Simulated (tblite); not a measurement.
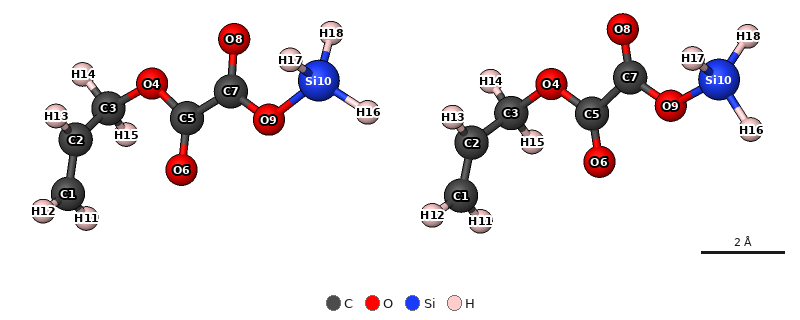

Two geometries of C$_{5}$H$_{8}$O$_{4}$Si, drawn at one scale. One is the start of a relaxation, the other its converged end. A ball-and-stick model, seen at a tilt.

These are results of GFN2-xTB geometry optimisation, gas phase in tblite, not measurements. 

**Which of the two is the end point?**

The right one is the relaxed one. Over 64 geometry steps the energy falls by 1.158 eV. The largest move after the best rigid fit is that of H16, 0.61 Å. By element the largest moves are H 0.61 Å, O 0.53 Å, C 0.34 Å, Si 0.06 Å. Near-neighbour distances that change, for instance: O9–Si10 1.765 → 1.670 Å, C5–C7 1.462 → 1.542 Å, C7–O8 1.277 → 1.201 Å, O4–C5 1.391 → 1.321 Å. Among the angles between lasting bonds that change: O9–Si10–H16 112.3° → 97.6°, C5–C7–O9 123.3° → 111.7°, O8–C7–O9 117.7° → 124.8°. Groups turn about O9–Si10 by about 20°, C3–O4 by about 20°.
